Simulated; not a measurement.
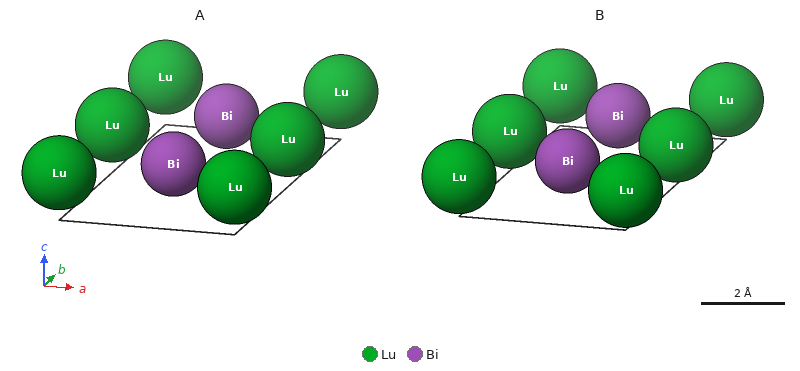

Two geometries of a slab of composition LuBi, drawn at one scale. One is the start of a relaxation, the other its converged end. Style: spheres-only. Shown: the 1 × 2 repeat of the cell, outlined in the plane, without the vacuum, slightly off an axis.

These are results of DFT PBE+D3(BJ), scalar-relativistic, plane waves, PAW, not measurements. (plane-wave cutoff 420 eV; k-point mesh 10 × 10 × 1; occupations gaussian; smearing width 0.1 eV; no spin polarisation; cell and atoms relaxed; force threshold 0.005 eV/Å; at most 80 steps)

Question: Which of the two is the end point?

Answer: Structure B is the relaxed one. The largest moves relative to the cell and the layer's centre, 0.098 Å, are those of Lu and Bi atoms. Largest moves by element: Lu 0.098 Å, Bi 0.098 Å. In the plane the drawn cell goes a 4.451 → 4.222 Å (−5.1 %), b 8.902 → 8.444 Å (−5.1 %). Some distances before and after: Bi–Lu 3.154 → 2.985 Å. Among the angles between lasting bonds that change: Lu–Bi–Lu 172.7° → 179.8°, Bi–Lu–Bi 172.7° → 179.8°. The energy falls by 0.230 eV per cell of the calculation in 3 accepted moves (4 points after the start). The largest force component goes from 0.17 to 0.0016 eV/Å. At 1 point the geometry stayed and the basis and grid were re-selected for the new cell (energy shift of 1.3 meV per cell of the calculation at most each time).

Timing: the PBE+D3(BJ) cell relaxation behind this (2 atoms in its input) needed 89 s (wall time) on 2 threads of Arm Neoverse V1, with a peak memory of 0.76 GiB. Command: `dft run input.yaml --threads 2 --pin off --max-ram 5632MiB --backend cpu --events-out ev --progress --plain --runs-dir out`. The host was shared, and the program was a development build.
